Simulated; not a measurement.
# Geometry relaxation of Si2NH3

- system: Si2NH3
- method: RKS SPW92 (LDA)/def2-TZVP

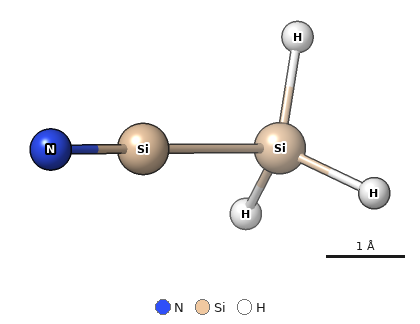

Figure 1. The structure as given in the input (ball-and-stick view, seen at a tilt). Bond lengths as drawn: H–Si 1.50 Å, N–Si 1.59 Å and Si–Si 2.36 Å.

The input:
```yaml
crystal:
  periodic: [false, false, false]
  atoms:
    - { symbol: "N", position_ang: [1.300361, -2.482766, 1.374999] }
    - { symbol: Si, position_ang: [0.636921, -1.21613, 0.673505] }
    - { symbol: Si, position_ang: [-0.344015, 0.656814, -0.363757] }
    - { symbol: H, position_ang: [-1.571427, 0.180304, -1.083206] }
    - { symbol: H, position_ang: [0.666359, 1.222226, -1.318044] }
    - { symbol: H, position_ang: [-0.688209, 1.639552, 0.716504] }
basis:
  gaussian: { orbitals: def2-TZVP }
hamiltonian:
  xc: lda
output:
  forces: true
relax:
  f_tol: 0.003
  max_steps: 120
```

Launch command:
```bash
dft run input.yaml --threads 1 --pin off --max-ram 2560MiB --backend cpu --events-out ev --progress --plain --runs-dir out
```

What the program printed:
```
The last accepted step is kept in [file] (removed where the run ends without a failure and the disk answers)
Engine: dft, aarch64-unknown-linux-gnu
Functional definition: SPW92
  exchange = slater_x
  correlation = pw_c
791 factors; their error is unknown
mean field evaluation 1: about -17194.5467 eV, gradient 9.5e1 eV
mean field evaluation 2: about -16979.1054 eV, gradient 1.9e2 eV
mean field evaluation 4: about -17213.0307 eV, gradient 3.1e1 eV
mean field evaluation 8: about -17216.2733 eV, gradient 2.6e0 eV
mean field evaluation 16: about -17216.2789 eV, gradient 3.4e-4 eV
mean field -17216.27892616 eV, -632.6865809233 hartree, gradient 4.7e-5 eV, S^2 0.000000; 0 other end points of the search recorded, 0 dependent functions left out
the calculation of the forces begins
reference -17216.27896365 eV, -632.6865823013 hartree; 19, 19 occupied and 104, 104 virtual orbitals, 791 factors
relax step   1: F+E_penalty+E_count = -17216.27892616 eV  Δ(F+E_penalty+E_count) = +0.000e0 eV  max|allowed force component| = 8.272e-1 eV/Å  Δτ_max = 0.0000 Å  (28 SCF iters, accepted)
these checks for a lower state are left out or cut short: starts, cluster_reference, orbital_swaps, neighbouring_geometries, increment
791 factors; their error is unknown
mean field -17216.29332686 eV, -632.6871101393 hartree, gradient 1.7e-5 eV, S^2 0.000000; 0 other end points of the search recorded, 0 dependent functions left out
the calculation of the forces begins
reference -17216.29336430 eV, -632.6871115152 hartree; 19, 19 occupied and 104, 104 virtual orbitals, 791 factors
relax step   2: F+E_penalty+E_count = -17216.29332686 eV  Δ(F+E_penalty+E_count) = -1.440e-2 eV  max|allowed force component| = 3.911e-1 eV/Å  Δτ_max = 0.0321 Å  (28 SCF iters, accepted)
these checks for a lower state are left out or cut short: starts, cluster_reference, orbital_swaps, neighbouring_geometries, increment
791 factors; their error is unknown
mean field evaluation 32: about -17216.2961 eV, gradient 2.2e-4 eV
mean field -17216.29610585 eV, -632.6872122652 hartree, gradient 1.8e-5 eV, S^2 0.000000; 0 other end points of the search recorded, 0 dependent functions left out
the calculation of the forces begins
reference -17216.29614326 eV, -632.6872136400 hartree; 19, 19 occupied and 104, 104 virtual orbitals, 791 factors
relax step   3: F+E_penalty+E_count = -17216.29610585 eV  Δ(F+E_penalty+E_count) = -2.779e-3 eV  max|allowed force component| = 1.972e-2 eV/Å  Δτ_max = 0.0090 Å  (27 SCF iters, accepted)
these checks for a lower state are left out or cut short: starts, cluster_reference, orbital_swaps, neighbouring_geometries, increment
791 factors; their error is unknown
mean field -17216.29613154 eV, -632.6872132096 hartree, gradient 5.7e-5 eV, S^2 0.000000; 0 other end points of the search recorded, 0 dependent functions left out
the calculation of the forces begins
reference -17216.29616896 eV, -632.6872145846 hartree; 19, 19 occupied and 104, 104 virtual orbitals, 791 factors
relax step   4: F+E_penalty+E_count = -17216.29613154 eV  Δ(F+E_penalty+E_count) = -2.570e-5 eV  max|allowed force component| = 7.069e-4 eV/Å  Δτ_max = 0.0014 Å  (18 SCF iters, accepted)
```

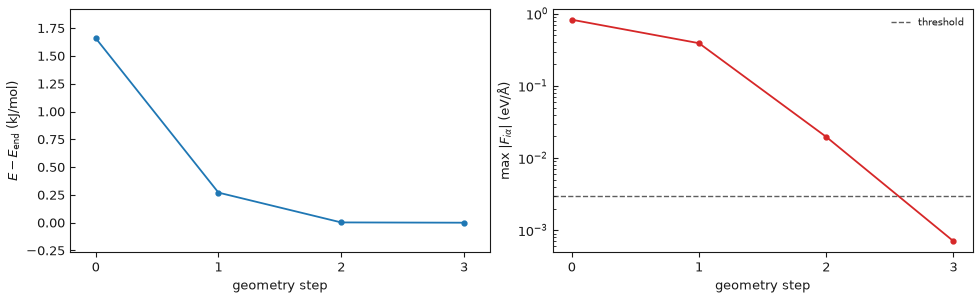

Figure 2. Progress of the relaxation, step by step (the first geometry is step 0 here and step 1 in the log).

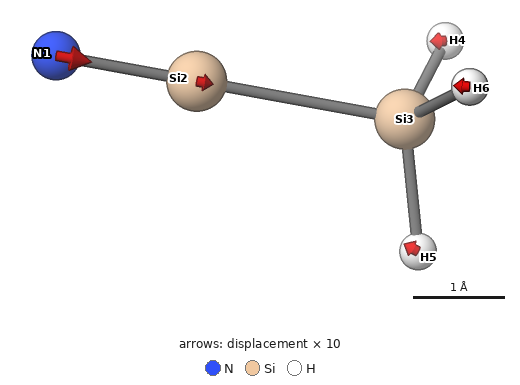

Figure 3. The starting structure with the displacements as red arrows, magnified 10 times (ball-and-stick view, seen at a tilt). The two geometries are laid on each other by the best rigid fit. After 3 geometry steps the energy has fallen by 1.66 kJ/mol. The largest force component goes from 0.83 to 0.00071 eV/Å. The atom that moves furthest after the best rigid fit is N1 (0.042 Å). Largest moves by element: N 0.042 Å, Si 0.020 Å, H 0.019 Å. Among the contacts that change: Si2–Si3 2.355 → 2.328 Å, N1–Si2 1.593 → 1.571 Å, Si3–H4 1.500 → 1.492 Å. (Atoms are counted from 1 in the order of the input.)

```
791 factors; their error is unknown
mean field -17216.29613154 eV, -632.6872132096 hartree, gradient 5.7e-5 eV, S^2 0.000000; 1 other end points of the search recorded, 0 dependent functions left out
the calculation of the forces begins
reference -17216.29616896 eV, -632.6872145846 hartree; 19, 19 occupied and 104, 104 virtual orbitals, 791 factors
Total energy: -17216.29616896 eV, -632.6872145846 hartree
Atom 0 at     1.283053    -2.449726     1.356704 Å, force     0.000031    -0.000061     0.000035 eV/Å
Atom 1 at     0.628710    -1.200447     0.664817 Å, force     0.000371    -0.000707     0.000390 eV/Å
Atom 2 at    -0.340998     0.651062    -0.360570 Å, force    -0.000310     0.000591    -0.000327 eV/Å
Atom 3 at    -1.559742     0.169333    -1.073176 Å, force     0.000298     0.000323     0.000132 eV/Å
Atom 4 at     0.669047     1.207066    -1.307078 Å, force    -0.000410    -0.000007     0.000207 eV/Å
Atom 5 at    -0.680080     1.622712     0.719304 Å, force     0.000019    -0.000139    -0.000437 eV/Å
Dipole moment:    -0.505583     0.965286    -0.534599 e Å
```

Trajectory as extended XYZ (Å, eV, eV/Å), 4 frames, from step=1 to step=4:
```
6
Properties=species:S:1:pos:R:3:forces:R:3 step=1 energy=-17216.27893
N     1.3004   -2.4828    1.3750   -0.4333   0.8272  -0.4581
Si    0.6369   -1.2161    0.6735    0.3299  -0.6299   0.3488
Si   -0.3440    0.6568   -0.3638    0.0207  -0.0394   0.0218
H    -1.5714    0.1803   -1.0832    0.1249   0.0253   0.0779
H     0.6664    1.2222   -1.3180   -0.0844  -0.0721   0.0999
H    -0.6882    1.6396    0.7165    0.0422  -0.1111  -0.0903
6
Properties=species:S:1:pos:R:3:forces:R:3 step=2 energy=-17216.29333
N     1.2870   -2.4572    1.3609   -0.2049   0.3911  -0.2166
Si    0.6285   -1.2000    0.6646    0.1882  -0.3593   0.1990
Si   -0.3432    0.6552   -0.3629    0.0126  -0.0241   0.0133
H    -1.5629    0.1682   -1.0750    0.0328   0.0226   0.0172
H     0.6716    1.2086   -1.3095   -0.0349  -0.0089   0.0243
H    -0.6810    1.6253    0.7220    0.0061  -0.0215  -0.0372
6
Properties=species:S:1:pos:R:3:forces:R:3 step=3 energy=-17216.29611
N     1.2832   -2.4501    1.3569    0.0103  -0.0197   0.0109
Si    0.6291   -1.2012    0.6652   -0.0097   0.0184  -0.0102
Si   -0.3405    0.6501   -0.3600   -0.0036   0.0069  -0.0038
H    -1.5593    0.1706   -1.0732   -0.0049  -0.0066  -0.0019
H     0.6678    1.2076   -1.3069    0.0078  -0.0007  -0.0033
H    -0.6803    1.6229    0.7180    0.0001   0.0017   0.0083
6
Properties=species:S:1:pos:R:3:forces:R:3 step=4 energy=-17216.29613
N     1.2831   -2.4497    1.3567    0.0000  -0.0001   0.0000
Si    0.6287   -1.2004    0.6648    0.0004  -0.0007   0.0004
Si   -0.3410    0.6511   -0.3606   -0.0003   0.0006  -0.0003
H    -1.5597    0.1693   -1.0732    0.0003   0.0003   0.0001
H     0.6690    1.2071   -1.3071   -0.0004   0.0000   0.0002
H    -0.6801    1.6227    0.7193    0.0000  -0.0001  -0.0004
```

Summary:

- outcome: converged
- total energy: −17216.2962 eV
- mean-field energy: −17216.2962 eV
- largest force (length of the vector) at the end: 0.001 eV/Å
- hardware: 1 thread of Arm Neoverse V1, 24 GiB of memory available, shared host
- wall time: 7.6 s
- peak memory: 0.18 GiB
